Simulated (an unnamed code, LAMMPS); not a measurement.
The intrinsic-atomic-orbital charge (valence less population) computed for liquid sulfolane at 280 K.

Method: Kohn-Sham DFT, PBE+D4, PAW (set soft_2), plane waves (unnamed code). Settings: cutoff 420 eV, 1×1×1 k-mesh, Gaussian occupations, smearing width 0.025 eV. One k-point samples the zone, so gaps and level spacings can miss the band edges.

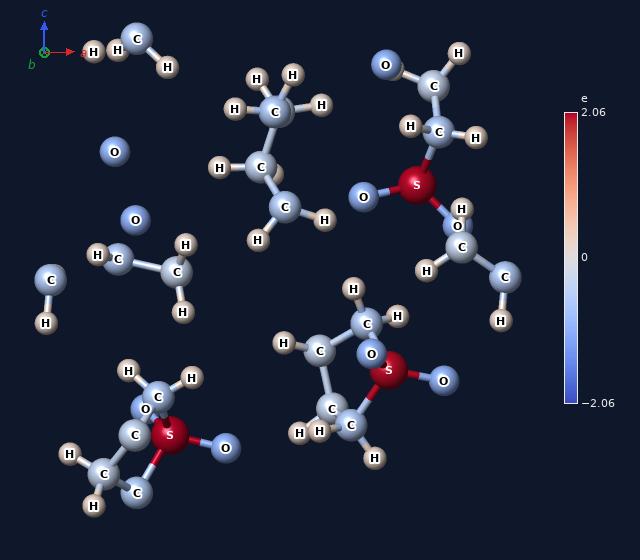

Atoms coloured by intrinsic-atomic-orbital charge (valence less population). Drawn is a slice 4 Å thick, seen along the normal of the ac plane. Bonds to atoms that aren't drawn are left out.

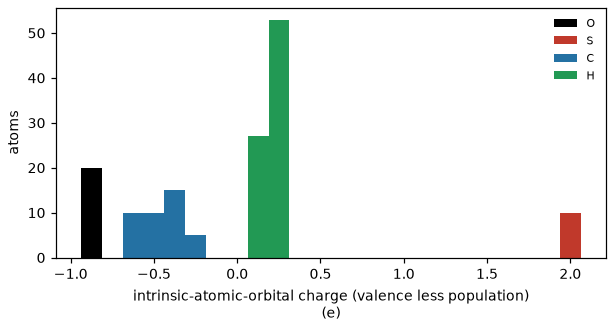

Intrinsic-atomic-orbital charge (valence less population) as a stacked histogram.

Q: What are the main numbers here, and why do they look so?

Of the intrinsic-atomic-orbital charge (valence less population) by atom, the largest in size is 2.06 e, on S62; means by element: O -0.91, S 2.04, C -0.44, H 0.19. Electrons move towards the most electronegative element, O, which turns negative.

Measured cost of this study's runs, whether or not they are used above (H8C4SO2, 150 atoms), on shared hosts:

| program | run | level | k-mesh | cutoff | hardware | runs | wall time |
| --- | --- | --- | --- | --- | --- | --- | --- |
| unnamed code | SCF and DOS | PBE+D4 | 1×1×1 | 420 eV | 8 threads of Intel Xeon Platinum 8175M at 2.50GHz (Skylake/Cascade Lake) | 3 | 12 to 14 s each |
| unnamed code | SCF and DOS | PBE+D4 | 1×1×1 | 930 eV | 8 threads of Intel Xeon Platinum 8175M at 2.50GHz (Skylake/Cascade Lake) | 1 | 45 s |
| unnamed code | SCF and DOS | PBE+D4, high-accuracy support functions | 1×1×1 | 631 eV | 8 threads of Intel Xeon Platinum 8175M at 2.50GHz (Skylake/Cascade Lake) | 1 | 4.8 min |
| unnamed code | SCF and DOS | PBE+D4 | 1×1×1 | 600 eV | 8 threads of Intel Xeon Platinum 8175M at 2.50GHz (Skylake/Cascade Lake) | 1 | 18 s |
| unnamed code | SCF and DOS | PBE+D4, medium-accuracy support functions | 1×1×1 | 464 eV | 8 threads of Intel Xeon Platinum 8175M at 2.50GHz (Skylake/Cascade Lake) | 1 | 97 s |
| unnamed code | SCF and DOS | PBE+D3(BJ) | 1×1×1 | 420 eV | 8 threads of Intel Xeon Platinum 8175M at 2.50GHz (Skylake/Cascade Lake) | 1 | 10 s |

[Hosts, paths, dates, database ids (printed as entryN), source tags and the programs' standing remarks are cut or masked in the printed files.]
